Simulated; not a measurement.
# LaLuN2 (built on the sites of a database entry of LaN): a soft mode frozen in, part 2 of 3

Wanted: the energy along a soft mode of LaLuN2 (built on the sites of a database entry of LaN) and the structure at the end.

DFT PBEsol, scalar-relativistic, plane waves, PAW.

So far, highest frequency on the path or at a solved wavevector (cm⁻¹): step 2 (response at finite wavevector) 628. Also lowest frequency on the path (cm⁻¹): step 2 -81.8.

The structure was built from a prototype and need not be the compound's stable phase.

**5. Energy along the mode, all amplitudes (two of the runs are shown above)**

An imaginary frequency means negative curvature, so the energy should fall and then rise again as anharmonic terms take over.

This step gave:

| Item | Value |
| --- | --- |
| depth at the lowest point sampled | 42.12 meV/atom |
| largest atomic shift at that point | 0.6 Å |

Energy from the parent against largest atomic shift:

```
largest atomic shift (Å)  energy from the parent (meV/atom)
                   0.000                                  0
                   0.040                             -0.247
                   0.080                             -0.983
                   0.140                              -2.98
                   0.220                              -7.20
                   0.320                              -14.7
                   0.450                              -27.0
                   0.600                              -42.1
```

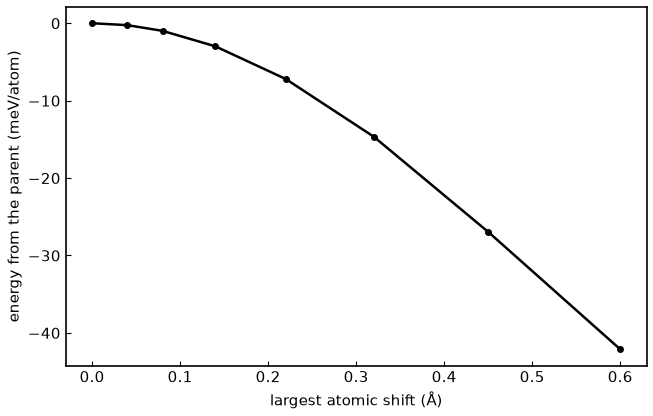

Energy from the parent, plotted against largest atomic shift.

Displacement at unit largest shift by atom:

```
atom  x (Å)  y (Å)  z (Å)  size
 Lu1  -0.30   0.00   0.00  0.30
 Lu2   0.30   0.00   0.00  0.30
 La3   0.00  -0.38   0.00  0.38
 La4   0.00   0.38   0.00  0.38
  N5   0.00   0.00   0.00  0.00
  N6   0.00   0.00   0.00  0.00
  N7   0.00   0.00   1.00  1.00
  N8   0.00   0.00  -1.00  1.00
```

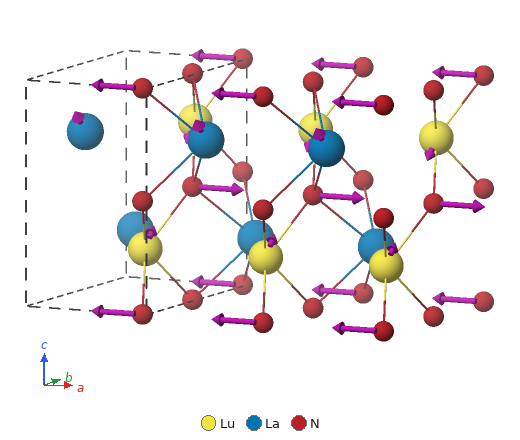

Displacement at unit largest shift as arrows, the longest 1 Å. Bonds to atoms that aren't drawn are left out. 3×1×1 cells are drawn. Some periodic images of atoms are drawn too.

The lowest of the steps tried is the last one, at 0.6 Å, 42.1 meV/atom below the parent; the bottom of the well need not coincide with a step.

**6. Relaxing from the distorted cell**

Starting from the lowest point found, all atoms and the cell are let go, so that strain and other modes of the same symmetry can join in.

input.yaml reads:

```yaml
crystal:
  lattice:
    - [0.0, 0.0, -3.5439062354]
    - [-4.2711669092, -4.2711669092, 0.0]
    - [-4.2711669092, 4.2711669092, 0.0]
  atoms:
    - { symbol: Lu, position: [0.7815980506, 0.2713942747, 0.2713942747] }
    - { symbol: Lu, position: [0.7815980506, 0.7286057253, 0.7286057253] }
    - { symbol: La, position: [0.284673409, 0.7764869351, 0.2235130649] }
    - { symbol: La, position: [0.284673409, 0.2235130649, 0.7764869351] }
    - { symbol: "N", position: [0.9668642702, 0.0, 0.5] }
    - { symbol: "N", position: [0.9668642702, 0.5, 0.0] }
    - { symbol: "N", position: [0.7975595651, 0.0, 0.0] }
    - { symbol: "N", position: [1.1361689753, 0.5, 0.5] }
kpoints:
  mp_grid: { grid: [8, 6, 6] }
hamiltonian:
  xc: pbesol
scf:
  occupations: { method: fixed }
output:
  forces: true
  stress: true
  eigenvalues: true
relax:
  adjacent_minimum: "off"
  f_tol: 0.002
  max_steps: 120
  cell: { stress_tol: 0.03 }
```

Run with:

```console
$ dft run input.yaml --threads 8 --pin off --max-ram 14336MiB --backend cpu --events-out ev --progress --plain --runs-dir out
```

Numbers of over 12 decimals in the logs are rounded to 6 here.

What it wrote:

```text
[...]
Crystal: 8 atoms, lattice volume = 129.302 Å³
Basis set: ecut = 420 eV, 2551 PW (Γ), exchange–correlation on 48×90×90 points (8 copies of the dense FFT grid, shifted against one another)
Bands: 56, of which v1, the nominal top of the filled ones, is band 46 counted from 1 (45 counted from 0)
Symmetry: 4 space group operations
[...]
k-points: 65 of 288 (time reversal used)
[...]
SCF iter   1: F=—  HF=-43070.081324 eV  |F-HF|=—  |Δ(HF+E_count)|=         —  Δρ=1.17e-2  dr2=1.85e-1  ethr=1.77e-3  ⟨swp⟩=6.3  Hψ=14494  notcnv=0  defer=466
[...]
SCF iter  10: F=-43070.036873 eV  HF=-43070.036873 eV  |F-HF|=2.09e-8  |Δ(HF+E_count)|=   4.82e-9  Δρ=4.44e-6  dr2=2.90e-8  ethr=1.09e-10  ⟨swp⟩=6.0  Hψ=16956  notcnv=0
SCF 1 converged in 10 iterations: F = -43070.036873 eV  dr2 = 2.90e-8
[...]
relax step   1: F+E_penalty+E_count = -43070.03687305 eV  Δ(F+E_penalty+E_count) = +0.000e0 eV  max|allowed force component| = 8.381e-1 eV/Å  Δτ_max = 0.0000 Å  P = -1.400 GPa  Ω = 129.302 Å³  (10 SCF iters, dr2 threshold 1.00e-7 eV, accepted)
Crystal: 8 atoms, lattice volume = 125.330 Å³
Basis set: ecut = 420 eV, 2449 PW (Γ), exchange–correlation on 48×90×90 points (8 copies of the dense FFT grid, shifted against one another)
[...]
iter 1 solved again at ethr=2.25e-4 eV; its pass at ethr=3.10e-3 eV (dr2=2.07e-1 eV) is discarded
[...]
SCF iter   8: F=-43070.443499 eV  HF=-43070.443500 eV  |F-HF|=1.50e-7  |Δ(HF+E_count)|=   2.57e-6  Δρ=2.34e-5  dr2=6.38e-7  ethr=8.70e-10  ⟨swp⟩=29.1  Hψ=48061  notcnv=0
SCF 2 converged in 8 iterations: F = -43070.443499 eV  dr2 = 6.38e-7
relax step   2: F+E_penalty+E_count = -43070.44349938 eV  Δ(F+E_penalty+E_count) = -4.066e-1 eV  max|allowed force component| = 1.119e0 eV/Å  Δτ_max = 0.1933 Å  P = +1.890 GPa  Ω = 125.330 Å³  energy of the carried Pulay correction = +8.152e-3 eV  (8 SCF iters, dr2 threshold 8.00e-7 eV, accepted)
Crystal: 8 atoms, lattice volume = 121.764 Å³
Basis set: ecut = 420 eV, 2393 PW (Γ), exchange–correlation on 48×90×90 points (8 copies of the dense FFT grid, shifted against one another)
[...]
SCF iter   9: F=-43070.853835 eV  HF=-43070.853835 eV  |F-HF|=1.81e-7  |Δ(HF+E_count)|=   2.19e-7  Δρ=1.31e-5  dr2=2.15e-7  ethr=8.70e-10  ⟨swp⟩=31.5  Hψ=45414  notcnv=0
SCF 3 converged in 9 iterations: F = -43070.853835 eV  dr2 = 2.15e-7
relax step   3: F+E_penalty+E_count = -43070.85383478 eV  Δ(F+E_penalty+E_count) = -4.103e-1 eV  max|allowed force component| = 8.662e-1 eV/Å  Δτ_max = 0.1962 Å  P = +4.843 GPa  Ω = 121.764 Å³  energy of the carried Pulay correction = +1.569e-2 eV  (9 SCF iters, dr2 threshold 8.00e-7 eV, accepted)
[... from here on, the SCF cycles and remarks between the steps are left out ...]
relax step   4: F+E_penalty+E_count = -43071.04603119 eV  Δ(F+E_penalty+E_count) = -1.922e-1 eV  max|allowed force component| = 1.191e0 eV/Å  Δτ_max = 0.1953 Å  P = +4.749 GPa  Ω = 121.356 Å³  energy of the carried Pulay correction = +1.657e-2 eV  (9 SCF iters, dr2 threshold 8.00e-7 eV, accepted)
relax step   5: F+E_penalty+E_count = -43071.23978136 eV  Δ(F+E_penalty+E_count) = -1.938e-1 eV  max|allowed force component| = 1.778e-1 eV/Å  Δτ_max = 0.2000 Å  P = +1.019 GPa  Ω = 122.898 Å³  energy of the carried Pulay correction = +1.327e-2 eV  (9 SCF iters, dr2 threshold 8.00e-7 eV, accepted)
relax step   6: F+E_penalty+E_count = -43071.29649743 eV  Δ(F+E_penalty+E_count) = -5.672e-2 eV  max|allowed force component| = 2.005e-1 eV/Å  Δτ_max = 0.2000 Å  P = +0.110 GPa  Ω = 124.411 Å³  energy of the carried Pulay correction = +1.007e-2 eV  (10 SCF iters, dr2 threshold 8.00e-7 eV, accepted)
relax step   7: F+E_penalty+E_count = -43071.33271456 eV  Δ(F+E_penalty+E_count) = -3.622e-2 eV  max|allowed force component| = 6.543e-2 eV/Å  Δτ_max = 0.1724 Å  P = +1.160 GPa  Ω = 124.359 Å³  energy of the carried Pulay correction = +1.018e-2 eV  (8 SCF iters, dr2 threshold 8.00e-7 eV, accepted)
relax step   8: F+E_penalty+E_count = -43071.33315753 eV  Δ(F+E_penalty+E_count) = -4.430e-4 eV  max|allowed force component| = 1.512e-1 eV/Å  Δτ_max = 0.0598 Å  P = -0.584 GPa  Ω = 126.004 Å³  energy of the carried Pulay correction = +6.751e-3 eV  (8 SCF iters, dr2 threshold 8.00e-7 eV, accepted)
relax step   9: F+E_penalty+E_count = -43071.33816445 eV  Δ(F+E_penalty+E_count) = -5.007e-3 eV  max|allowed force component| = 8.090e-2 eV/Å  Δτ_max = 0.0520 Å  P = -0.086 GPa  Ω = 125.788 Å³  energy of the carried Pulay correction = +7.199e-3 eV  (8 SCF iters, dr2 threshold 8.00e-7 eV, accepted)
relax step  10: F+E_penalty+E_count = -43071.33897445 eV  Δ(F+E_penalty+E_count) = -8.100e-4 eV  max|allowed force component| = 1.776e-2 eV/Å  Δτ_max = 0.0376 Å  P = -0.004 GPa  Ω = 125.928 Å³  energy of the carried Pulay correction = +6.909e-3 eV  (7 SCF iters, dr2 threshold 4.32e-7 eV, accepted)
relax step  11: F+E_penalty+E_count = -43071.33893841 eV  Δ(F+E_penalty+E_count) = +3.605e-5 eV  max|allowed force component| = 9.285e-3 eV/Å  Δτ_max = 0.0042 Å  P = +0.000 GPa  Ω = 125.966 Å³  energy of the carried Pulay correction = +6.830e-3 eV  (7 SCF iters, dr2 threshold 1.97e-8 eV, accepted)
relax step  12: F+E_penalty+E_count = -43071.33896297 eV  Δ(F+E_penalty+E_count) = -2.456e-5 eV  max|allowed force component| = 2.935e-3 eV/Å  Δτ_max = 0.0028 Å  P = +0.006 GPa  Ω = 125.971 Å³  energy of the carried Pulay correction = +6.820e-3 eV  (8 SCF iters, dr2 threshold 5.39e-9 eV, accepted)
relax step  13: F+E_penalty+E_count = -43071.33893771 eV  Δ(F+E_penalty+E_count) = +2.526e-5 eV  max|allowed force component| = 6.784e-4 eV/Å  Δτ_max = 0.0017 Å  P = +0.000 GPa  Ω = 125.984 Å³  energy of the carried Pulay correction = +6.792e-3 eV  (8 SCF iters, dr2 threshold 5.38e-10 eV, accepted)
relax step  14: F+E_penalty+E_count = -43071.37431779 eV  Δ(F+E_penalty+E_count) = -3.538e-2 eV  max|allowed force component| = 4.412e-3 eV/Å  Δτ_max = 0.0000 Å  P = +0.278 GPa  Ω = 125.984 Å³  stress off target by 8.52e-1 GPa  SCF on the basis re-selected at this cell (its energy is not comparable with the rows above)  (10 SCF iters)
relax step  15: F+E_penalty+E_count = -43071.37923589 eV  Δ(F+E_penalty+E_count) = -4.918e-3 eV  max|allowed force component| = 3.831e-2 eV/Å  Δτ_max = 0.1029 Å  P = -0.075 GPa  Ω = 126.722 Å³  energy of the carried Pulay correction = -1.368e-3 eV  (8 SCF iters, dr2 threshold 8.00e-7 eV, accepted)
[...]
relax step  19: F+E_penalty+E_count = -43071.39047646 eV  Δ(F+E_penalty+E_count) = -5.010e-3 eV  max|allowed force component| = 2.079e-2 eV/Å  Δτ_max = 0.1119 Å  P = +0.069 GPa  Ω = 127.608 Å³  energy of the carried Pulay correction = -2.869e-3 eV  (8 SCF iters, dr2 threshold 5.29e-7 eV, accepted)
relax step  20: F+E_penalty+E_count = -43071.38284013 eV  Δ(F+E_penalty+E_count) = +7.636e-3 eV  max|allowed force component| = 2.168e-1 eV/Å  Δτ_max = 0.1952 Å  P = -0.593 GPa  Ω = 127.976 Å³  energy of the carried Pulay correction = -3.460e-3 eV  (10 SCF iters, dr2 threshold 5.96e-8 eV, rejected (line search))
relax step  21: F+E_penalty+E_count = -43071.39246404 eV  Δ(F+E_penalty+E_count) = -1.988e-3 eV  max|allowed force component| = 1.205e-2 eV/Å  Δτ_max = 0.0769 Å  P = -0.013 GPa  Ω = 127.668 Å³  energy of the carried Pulay correction = -2.948e-3 eV  (14 SCF iters, accepted)
relax step  22: F+E_penalty+E_count = -43071.39260285 eV  Δ(F+E_penalty+E_count) = -1.388e-4 eV  max|allowed force component| = 3.395e-2 eV/Å  Δτ_max = 0.0974 Å  P = -0.096 GPa  Ω = 127.714 Å³  energy of the carried Pulay correction = -2.999e-3 eV  (11 SCF iters, dr2 threshold 9.08e-9 eV, accepted)
relax step  23: F+E_penalty+E_count = -43071.39328598 eV  Δ(F+E_penalty+E_count) = -6.831e-4 eV  max|allowed force component| = 2.711e-2 eV/Å  Δτ_max = 0.0413 Å  P = -0.021 GPa  Ω = 127.670 Å³  energy of the carried Pulay correction = -2.941e-3 eV  (8 SCF iters, dr2 threshold 2.00e-7 eV, accepted)
relax step  24: F+E_penalty+E_count = -43071.39349575 eV  Δ(F+E_penalty+E_count) = -2.098e-4 eV  max|allowed force component| = 2.572e-3 eV/Å  Δτ_max = 0.0166 Å  P = +0.010 GPa  Ω = 127.663 Å³  energy of the carried Pulay correction = -2.926e-3 eV  (7 SCF iters, dr2 threshold 4.59e-8 eV, accepted)
relax step  25: F+E_penalty+E_count = -43071.39348164 eV  Δ(F+E_penalty+E_count) = +1.412e-5 eV  max|allowed force component| = 1.480e-2 eV/Å  Δτ_max = 0.0263 Å  P = -0.008 GPa  Ω = 127.672 Å³  energy of the carried Pulay correction = -2.940e-3 eV  (11 SCF iters, dr2 threshold 4.13e-10 eV, accepted)
relax step  26: F+E_penalty+E_count = -43071.39349645 eV  Δ(F+E_penalty+E_count) = -1.481e-5 eV  max|allowed force component| = 7.084e-3 eV/Å  Δτ_max = 0.0080 Å  P = -0.015 GPa  Ω = 127.684 Å³  energy of the carried Pulay correction = -2.966e-3 eV  (7 SCF iters, dr2 threshold 1.37e-8 eV, accepted)
relax step  27: F+E_penalty+E_count = -43071.39352068 eV  Δ(F+E_penalty+E_count) = -2.424e-5 eV  max|allowed force component| = 4.575e-3 eV/Å  Δτ_max = 0.0020 Å  P = +0.011 GPa  Ω = 127.670 Å³  energy of the carried Pulay correction = -2.941e-3 eV  (7 SCF iters, dr2 threshold 3.14e-9 eV, rejected (line search))
relax step  28: F+E_penalty+E_count = -43071.39352470 eV  Δ(F+E_penalty+E_count) = -2.825e-5 eV  max|allowed force component| = 1.023e-4 eV/Å  Δτ_max = 0.0006 Å  P = +0.001 GPa  Ω = 127.671 Å³  energy of the carried Pulay correction = -2.941e-3 eV  (9 SCF iters, accepted)
relax step  29: F+E_penalty+E_count = -43071.40038967 eV  Δ(F+E_penalty+E_count) = -6.865e-3 eV  max|allowed force component| = 8.311e-4 eV/Å  Δτ_max = 0.0000 Å  P = +0.072 GPa  Ω = 127.671 Å³  stress off target by 1.69e-1 GPa  SCF on the basis re-selected at this cell (its energy is not comparable with the rows above)  (8 SCF iters)
relax step  30: F+E_penalty+E_count = -43071.40042482 eV  Δ(F+E_penalty+E_count) = -3.515e-5 eV  max|allowed force component| = 1.480e-3 eV/Å  Δτ_max = 0.0025 Å  P = -0.000 GPa  Ω = 127.716 Å³  energy of the carried Pulay correction = -6.939e-5 eV  (6 SCF iters, dr2 threshold 7.12e-8 eV, accepted)
relax step  31: F+E_penalty+E_count = -43071.40042015 eV  Δ(F+E_penalty+E_count) = +4.667e-6 eV  max|allowed force component| = 2.526e-3 eV/Å  Δτ_max = 0.0025 Å  P = -0.000 GPa  Ω = 127.718 Å³  energy of the carried Pulay correction = -7.726e-5 eV  (9 SCF iters, accepted)
relax step  32: F+E_penalty+E_count = -43071.40041067 eV  Δ(F+E_penalty+E_count) = +9.482e-6 eV  max|allowed force component| = 1.946e-4 eV/Å  Δτ_max = 0.0008 Å  P = +0.000 GPa  Ω = 127.724 Å³  energy of the carried Pulay correction = -8.844e-5 eV  (7 SCF iters, dr2 threshold 3.99e-10 eV, accepted)
[...]
SCF iter   1: F=—  HF=-43071.400499 eV  |F-HF|=—  |Δ(HF+E_count)|=         —  Δρ=1.32e-5  dr2=1.99e-8  ethr=3.48e-7  ⟨swp⟩=4.6  Hψ=27640  notcnv=0  defer=518
eigensolver tolerance schedule: the retry pair's looser diagonalisation over-reported the residual by 16139.11 of it (diagonalisation noise at an unbounded share of the residual, at the tolerance the schedule requests for it); recorded, not acted on — ethr = c·dr2/N_el stays at c = 1.0e-1
[...]
SCF iter   2: F=—  HF=-43071.400467 eV  |F-HF|=—  |Δ(HF+E_count)|=   3.21e-5  Δρ=7.13e-6  dr2=9.87e-9  ethr=2.16e-11  ⟨swp⟩=4.9  Hψ=13871  notcnv=0  defer=503
[...]
SCF iter   6: F=-43071.400467 eV  HF=-43071.400467 eV  |F-HF|=7.28e-12  |Δ(HF+E_count)|=  5.82e-11  Δρ=6.69e-8  dr2=3.77e-12  ethr=1.00e-12  ⟨swp⟩=22.1  Hψ=36857  notcnv=0
SCF 33 converged in 6 iterations: F = -43071.400467 eV  dr2 = 3.77e-12
relax step  33: F+E_penalty+E_count = -43071.40046678 eV  Δ(F+E_penalty+E_count) = -5.611e-5 eV  max|allowed force component| = 1.640e-4 eV/Å  Δτ_max = 0.0000 Å  P = +0.000 GPa  Ω = 127.724 Å³  stress off target by 3.88e-3 GPa  SCF on the basis re-selected at this cell (its energy is not comparable with the rows above)  (6 SCF iters)
[...]
SCF converged after 6 iterations
Free energy (F): -43071.400467 eV
[...]
Internal energy: -43071.400467 eV  (E = F + TS)
E sigma→0 (E₀):  -43071.400467 eV
Fermi energy:    13.965954 eV
[...]
--- Forces (eV/Å), atoms counted from 1 ---
  atom   1  Lu     0.00006287     0.00000000     0.00007574
  atom   2  Lu    -0.00006287     0.00000000     0.00007574
  atom   3  La    -0.00000000    -0.00001686     0.00003529
  atom   4  La    -0.00000000     0.00001686     0.00003529
  atom   5  N      0.00000000     0.00000000    -0.00004559
  atom   6  N      0.00000000     0.00000000    -0.00004559
  atom   7  N      0.00000000     0.00000000     0.00003331
  atom   8  N      0.00000000     0.00000000    -0.00016393
  max |Σ_I F_I| component: 2.58e-7 eV/Å
--- Stress (GPa, compression-positive) ---
       -0.003880       0.000000       0.000000
        0.000000       0.003335       0.000000
        0.000000       0.000000       0.001111
  P = ⅓ Tr σ = 0.0002 GPa (0.002 kbar)
--- Band table (eV; the first three rows and the last of 65) ---
  k-point 0: bands = [... 42 lower, 12.7708, 13.2535, 13.3426, 13.4762, 14.7212, 16.1162, 16.5535, 17.0929, ... 6 higher]
  k-point 1: bands = [... 42 lower, 12.6482, 13.0100, 13.2748, 13.3303, 14.7878, 16.4468, 16.5150, 16.6996, ... 6 higher]
  k-point 2: bands = [... 42 lower, 12.4992, 12.5385, 12.8932, 13.1040, 15.0335, 16.0674, 16.3336, 17.0284, ... 6 higher]
  k-point 64: bands = [... 42 lower, 12.2401, 12.7323, 13.8285, 13.9516, 14.0114, 15.7125, 17.4109, 17.6761, ... 6 higher]
--- Relaxed structure (30 steps of the walk, 28 accepted, 3 SCFs on fresh bases) ---
  F+E_penalty+E_count = -43071.40046678 eV   max|allowed force component| = 1.640e-4 eV/Å   (the final SCF, on the basis selected at the relaxed cell)
  cell:  # Å, volume = 127.7239 Å³
    - [0.0, 0.0, -3.628865]
    - [-3.617012, -4.865430, 0.0]
    - [-3.617012, 4.865430, 0.0]
  atoms:
    - { symbol: Lu, position: [0.832840, 0.250056, 0.250056] }
    - { symbol: Lu, position: [0.832840, 0.749944, 0.749944] }
    - { symbol: La, position: [0.341278, 0.750037, 0.249963] }
    - { symbol: La, position: [0.341278, 0.249963, 0.750037] }
    - { symbol: N, position: [0.867242, 0.0, 0.5] }
    - { symbol: N, position: [0.867242, 0.5, 0.0] }
    - { symbol: N, position: [0.458835, 0, 0] }
    - { symbol: N, position: [1.458444, 0.5, 0.5] }
```

Elapsed: 5.1 min, on 8 threads of Intel Xeon Platinum 8259CL at 2.50GHz (Skylake/Cascade Lake), shared host; peak memory 0.98 GiB; 39 min of CPU time.

Relaxation path (22 of 33):

| step | energy less that of the first step (eV) | largest force component (eV/Å) | pressure (GPa) | volume (Å³) |
| --- | --- | --- | --- | --- |
| 1 | 0.0000 | 0.8381 | -1.40 | 129.30 |
| 3 | -0.8170 | 0.8662 | 4.84 | 121.76 |
| 4 | -1.0092 | 1.1912 | 4.75 | 121.36 |
| 6 | -1.2596 | 0.2005 | 0.11 | 124.41 |
| 7 | -1.2958 | 0.0654 | 1.16 | 124.36 |
| 9 | -1.3013 | 0.0809 | -0.09 | 125.79 |
| 10 | -1.3021 | 0.0178 | 0.00 | 125.93 |
| 12 | -1.3021 | 0.0029 | 0.01 | 125.97 |
| 13 | -1.3021 | 0.0007 | 0.00 | 125.98 |
| 15 | -1.3424 | 0.0383 | -0.07 | 126.72 |
| 16 | -1.3448 | 0.0160 | -0.10 | 127.12 |
| 18 | -1.3486 | 0.0920 | -0.17 | 127.48 |
| 19 | -1.3536 | 0.0208 | 0.07 | 127.61 |
| 21 | -1.3556 | 0.0121 | -0.01 | 127.67 |
| 22 | -1.3557 | 0.0340 | -0.10 | 127.71 |
| 24 | -1.3566 | 0.0026 | 0.01 | 127.66 |
| 25 | -1.3566 | 0.0148 | -0.01 | 127.67 |
| 27 | -1.3566 | 0.0046 | 0.01 | 127.67 |
| 28 | -1.3567 | 0.0001 | 0.00 | 127.67 |
| 30 | -1.3636 | 0.0015 | 0.00 | 127.72 |
| 31 | -1.3635 | 0.0025 | 0.00 | 127.72 |
| 33* | -1.3636 | 0.0002 | 0.00 | 127.72 |

Relaxation steps marked * repeat the geometry before them on a plane-wave basis chosen anew for their cell, so energy and pressure can jump there. Other such steps can lie between the rows shown. Relaxation steps 20, 27 were tried and not accepted.

Forces are held to the 4 operations that the run works with; a distortion that breaks them can't arise in this run.

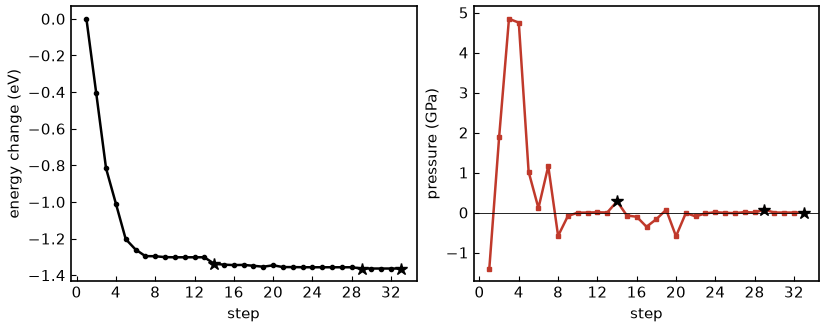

Energy and pressure along the relaxation. Stars mark steps on a basis chosen anew.

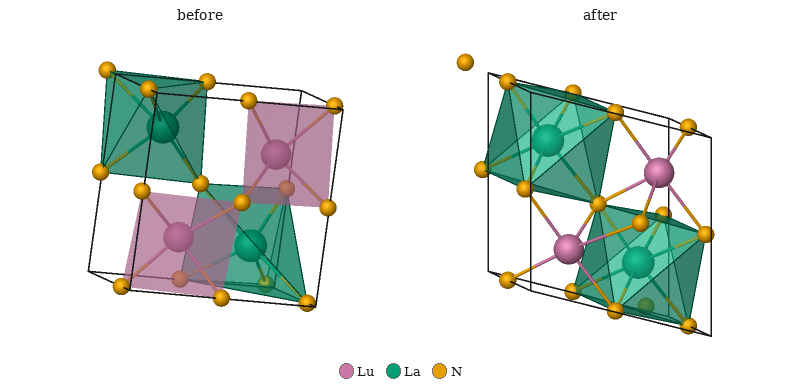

The structure before and after the relaxation, drawn at the same scale. Bonds to atoms that aren't drawn are left out.

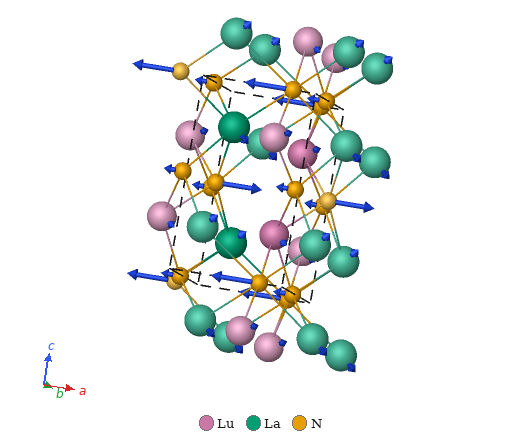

Displacements in the relaxation, scaled, measured against the changing cell; the longest in the cell stands for 1.23 Å. Some periodic images of atoms are drawn too.

```
     cell as run  before   after   change
           a (Å)   3.544   3.629   +2.4 %
           b (Å)   6.040   6.063   +0.4 %
           c (Å)   6.040   6.063   +0.4 %
           α (°)   90.00  106.74  +18.6 %
volume (Å³/atom)   16.16   15.97   -1.2 %
```

The atoms that moved most (Å, as changes of fractional coordinates times the final cell):

```csv
atom,dx,dy,dz,length
N7,0.000,0.000,1.229,1.229
N8,0.000,0.000,-1.169,1.169
N5,0.000,0.000,0.362,0.362
N6,0.000,0.000,0.362,0.362
La3,0.000,0.257,-0.205,0.329
La4,0.000,-0.257,-0.205,0.329
Lu1,0.154,0.000,-0.186,0.242
Lu2,-0.154,0.000,-0.186,0.242
```

The relaxed structure:

```xyz
8
Lattice="0.0000 0.0000 -3.6289 -3.6170 -4.8654 0.0000 -3.6170 4.8654 0.0000" Properties=species:S:1:pos:R:3 pbc="T T T"
Lu   -1.8089    0.0000   -3.0223
Lu   -5.4251    0.0000   -3.0223
La   -3.6170   -2.4331   -1.2385
La   -3.6170    2.4331   -1.2385
N    -1.8085    2.4327   -3.1471
N    -1.8085   -2.4327   -3.1471
N     0.0000    0.0000   -1.6651
N    -3.6170    0.0000   -5.2925
```

Numbers from this step:

| Item | Value |
| --- | --- |
| pressure | 1.89e-4 GPa |
| gap on the k-mesh | 0.04541 eV |
| volume per atom | 15.97 Å³ |

The distorted start has space group Cmm2; the relaxation ends in Pmm2.

(Part 2 of 3 ends here.)

[Logs are printed without paths, hosts, clocks, repeated set-up lines and the standing remarks that a program may print on its own settings, such as how far it seeks lower states.]

[Hosts, paths, dates, database ids (printed as entryN), source tags and the programs' standing remarks are cut or masked in the printed files.]
